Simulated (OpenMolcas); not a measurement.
Single-point calculation of SiH$_{2}$F (part 2 of 2)

SiH$_{2}$F, multiplicity 2, SMILES F[SiH2]; HF/STO-3G, ROHF (OpenMolcas 26.06). The geometry comes from this level: GFN2-xTB.

Geometry of the input (Å):
```
F  1.2056  0.6475  -0.4255
Si -0.1221  -0.2649  -0.2469
H  -1.2199  0.6785  -0.2616
H  0.1365  -1.0611  0.9340
```

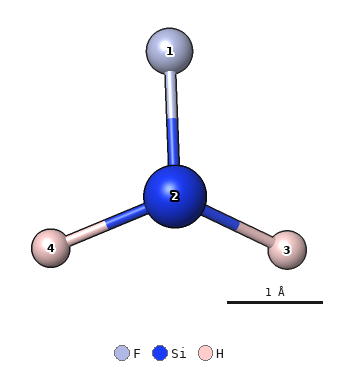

**Figure 1.** The structure as given in the input (ball-and-stick view, seen on its broad side; atoms are numbered from 1 in the order of the input).

**The program's output, continued**
```
          Orbital            1         2         3         4         5         6         7         8         9        10
          Energy          -67.9438  -25.8034   -5.9366   -3.9653   -3.9644   -3.9485   -1.4041   -0.6174   -0.4790   -0.4216
          Occ. No.          1.0000    1.0000    1.0000    1.0000    1.0000    1.0000    1.0000    1.0000    1.0000    1.0000

          Orbital           11        12        13        14        15        16
          Energy           -0.4045   -0.3705    0.2304    0.5237    0.5595    0.6651
          Occ. No.          1.0000    1.0000    0.0000    0.0000    0.0000    0.0000

--

++    Molecular charges:
      ------------------

      Mulliken charges per centre and basis function type
      ---------------------------------------------------

                            F1                      SI2                     H3                      H4
                     alpha        beta       alpha        beta       alpha        beta       alpha        beta
      1s           1.9789      1.9776      2.7222      2.5203      0.5975      0.5699      0.5975      0.5699
      2px          0.8163      0.8305      1.2995      1.2864      0.0000      0.0000      0.0000      0.0000
      2pz          0.9824      0.9503      1.6077      1.1827      0.0000      0.0000      0.0000      0.0000
      2py          0.9131      0.8796      1.4848      1.2329      0.0000      0.0000      0.0000      0.0000
      Total        4.6907      4.6380      7.1143      6.2222      0.5975      0.5699      0.5975      0.5699
      Total              9.3288                 13.3365                  1.1673                  1.1673

      Charge           -0.3288                  0.6635                 -0.1673                 -0.1673

      Total electronic charge=   25.000000

      Total            charge=   -0.000000
--

++    Molecular orbitals:
      -------------------

      Title: Natural orbitals

      Molecular orbitals for symmetry species 1: a

          Orbital            1         2         3         4         5         6         7         8         9        10
          Energy          -67.9479  -25.8045   -5.9277   -3.9274   -3.9415   -3.9088   -1.3797   -0.4419   -0.3760   -0.7352
          Occ. No.          2.0000    2.0000    2.0000    2.0000    2.0000    2.0000    2.0000    2.0000    2.0000    2.0000

          Orbital           11        12        13        14        15        16
          Energy           -0.5448   -0.4334   -0.0082    0.5310    0.6407    0.5182
          Occ. No.          2.0000    1.9992    1.0000    0.0008    0.0000    0.0000

--

++    Molecular properties:
      ---------------------

      Charge (e):
                      =   -0.0000
      Dipole Moment (debye):
      Origin of the operator (angstrom)=    0.3755    0.0920   -0.2922
                   X= -1.0968E+00               Y= -1.0387E+00               Z= -2.6700E-01           Total=  1.5340E+00
      Quadrupole Moment (debye*angstrom):
      Origin of the operator (angstrom)=    0.3755    0.0920   -0.2922
                  XX= -1.7372E+01              XY= -1.0896E-01              XZ=  1.8916E-01              YY= -1.6518E+01
                  YZ=  9.2040E-01              ZZ= -1.5941E+01
      In traceless form (debye*angstrom)
                  XX= -1.1426E+00              XY= -1.6344E-01              XZ=  2.8374E-01              YY=  1.3861E-01
                  YZ=  1.3806E+00              ZZ=  1.0040E+00
--

--- Stop Module: scf /rc=_RC_ALL_IS_WELL_ ---

--- Start Module: rasscf ---

                                              &RASSCF

                       available to each process: 1.9 GB of memory, 1 thread

      Header of the ONEINT file:
      --------------------------

      OrdInt status: non-squared

      Cartesian coordinates in angstrom:
      -----------------------------------------------------
      No.  Label        X            Y            Z
      -----------------------------------------------------
       1   F1         1.20559000   0.64754000  -0.42551000
       2   SI2       -0.12215000  -0.26492000  -0.24687000
       3   H3        -1.21993000   0.67852000  -0.26164000
       4   H4         0.13649000  -1.06114000   0.93402000
      -----------------------------------------------------
      Nuclear repulsion energy =   55.49945726

++    Wave function specifications:
      -----------------------------

      Number of closed shell electrons          24
      Number of electrons in active shells       1
      Max number of holes in RAS1 space          0
      Max nr of electrons in RAS3 space          0
      Number of inactive orbitals               12
      Number of active orbitals                  1
      Number of secondary orbitals               3
      Spin quantum number                      0.5
      State symmetry                             1
--

++    Orbital specifications:
      -----------------------

      Symmetry species                           1
                                                 a
      Frozen orbitals                            0
      Inactive orbitals                         12
      Active orbitals                            1
      RAS1 orbitals                              0
      RAS2 orbitals                              1
      RAS3 orbitals                              0
      Secondary orbitals                         3
      Deleted orbitals                           0
      Number of basis functions                 16
--

++    CI expansion specifications:
      ----------------------------

      Number of CSFs                             1
      Number of determinants                     1
      Number of root(s) required                 1
      Root chosen for geometry opt.              1
      CI root used                               1

      highest root included in the CI            1
      max. size of the explicit Hamiltonian      1
--

++    Optimization specifications:
      ----------------------------

      RASSCF algorithm: Conventional
      Maximum number of macro iterations       200
      Maximum number of SX iterations          100
      Threshold for RASSCF energy            1.000E-08
      Threshold for max MO rotation          1.000E-01
      Threshold for max BLB element          1.000E-04
      Level shift parameter                  5.000E-01
      Make Quasi-Newton update
--

      The MO-coefficients are taken from the file:
      step1.UnaOrb
      Title:UHF natural orbitals

      Total molecular charge    0.00

      ************************************************************************************************************************
      *                                            Wave function control section                                             *
      ************************************************************************************************************************

                                         RASSCF iterations: Energy and convergence statistics
                                         ----------------------------------------------------

          iter iter root      energy       change     param      element    value   shift minimum  type update hh:mm:ss
 Nr of preliminary CI iterations:   1
        1   1    7    1  -384.74971832    0.00E+00   1.67E-03    8  13 1 -9.57E-04*  0.13   0.00    SX    NO    0:00:00
        2   1    6    1  -384.74972275   -4.43E-06* -6.04E-04    8  13 1 -3.45E-04*  0.13   0.00    SX    NO    0:00:00
        3   1    6    1  -384.74972345   -6.92E-07* -2.67E-04    8  13 1 -1.52E-04*  0.13   0.00    SX    NO    0:00:00
        4   1    5    1  -384.74972359   -1.41E-07* -1.18E-04    8  13 1 -6.71E-05   0.13   0.00    SX    NO    0:00:00
        5   1    5    1  -384.74972362   -3.25E-08* -1.15E-04   12  14 1 -4.21E-05   0.13   1.97    LS   YES    0:00:00
        6   1    5    1  -384.74972363   -1.05E-08*  9.86E-06   12  14 1 -1.98E-05   0.13   1.00    QN   YES    0:00:00
        7   1    4    1  -384.74972363   -6.17E-10   9.23E-06   12  14 1 -9.93E-06   0.13   1.88    QN   YES    0:00:00
      Convergence after  7 iterations
        8   1    4    1  -384.74972363   -1.81E-10   9.23E-06   10  14 1 -8.91E-07   0.13   1.88    QN   YES    0:00:00

      ************************************************************************************************************************
                                                      Wave function printout:
                       occupation of active orbitals, and spin coupling of open shells (u,d: Spin up or down)
      ************************************************************************************************************************

      Note: transformation to natural orbitals
      has been made, which may change the order of the CSFs.

      printout of CI-coefficients larger than  0.05 for root  1
      energy=    -384.749724
      conf/sym  1     Coeff  Weight
             1  u   1.00000 1.00000

      Natural orbitals and occupation numbers for root  1
      sym 1:   1.000000

      ************************************************************************************************************************
      *                                                    Final results                                                     *
      ************************************************************************************************************************

++    Final optimization conditions:
      ------------------------------

      Average CI energy                            -384.74972363
      RASSCF energy for state  1                   -384.74972363
      Super-CI energy                                -0.00000000
      RASSCF energy change                           -0.00000000
      Max change in MO coefficients              -8.459E-06
      Max non-diagonal density matrix element     9.233E-06
      Maximum BLB matrix element                 -8.911E-07
      (orbital pair  10,  14 in symmetry   1)
      Norm of electronic gradient            1.530E-06
--

      Final state energy(ies):
      ------------------------

::    RASSCF root number  1 Total energy:   -384.74972363
      Von Neumann Entropy (Root   1) =  0.50000

      Mulliken population analysis for root number:  1
      -----------------------------------------------

++    Molecular charges:
      ------------------

      Mulliken charges per centre
      ---------------------------

                F1      SI2     H3      H4
      Total    9.3304 13.3351  1.1673  1.1673

      N-E     -0.3304  0.6649 -0.1673 -0.1673

      Total electronic charge=   25.000000

      Total            charge=   -0.000000
--

      Expectation values of various properties for root number:  1
      -----------------------------------------------------------

++    Molecular properties:
      ---------------------

      Charge (e):
                      =   -0.0000
      Dipole Moment (debye):
      Origin of the operator (angstrom)=    0.3755    0.0920   -0.2922
                   X= -1.1011E+00               Y= -1.0425E+00               Z= -2.6768E-01           Total=  1.5398E+00
      Quadrupole Moment (debye*angstrom):
      Origin of the operator (angstrom)=    0.3755    0.0920   -0.2922
                  XX= -1.7380E+01              XY= -1.1733E-01              XZ=  1.8770E-01              YY= -1.6521E+01
                  YZ=  9.2260E-01              ZZ= -1.5935E+01
      In traceless form (debye*angstrom)
                  XX= -1.1520E+00              XY= -1.7600E-01              XZ=  2.8155E-01              YY=  1.3590E-01
                  YZ=  1.3839E+00              ZZ=  1.0161E+00
--

      Mulliken spin population analysis for root number:  1
      ---------------------------------------------------

++    Molecular charges:
      ------------------

      Mulliken spin population per centre
      ---------------------------

                F1      SI2     H3      H4
      Total    0.0681  0.8628  0.0346  0.0346

      Total electronic spin=    1.000000
--

      Canonical orbitals are written to the RASORB file
      Natural orbitals for root   1 are written to the RASORB.1 file
      Spin density orbitals for root   1 are written to the SPDORB.1 file

--- Stop Module: rasscf /rc=_RC_ALL_IS_WELL_ ---

.##################.
.# Happy landing! #.
.##################.

    Timing: Wall=2.05 User=1.59 System=0.43
```

**Results in brief**

| quantity | value |
| --- | --- |
| outcome | converged |
| total energy | −384.749724 hartree |
| basis functions | 16 |
| dipole moment | 1.54 debye |
| wall time | 2.3 s |
| peak memory | 0.37 GiB |

Hardware used: one thread of Arm Neoverse V1. The host was shared with other jobs.
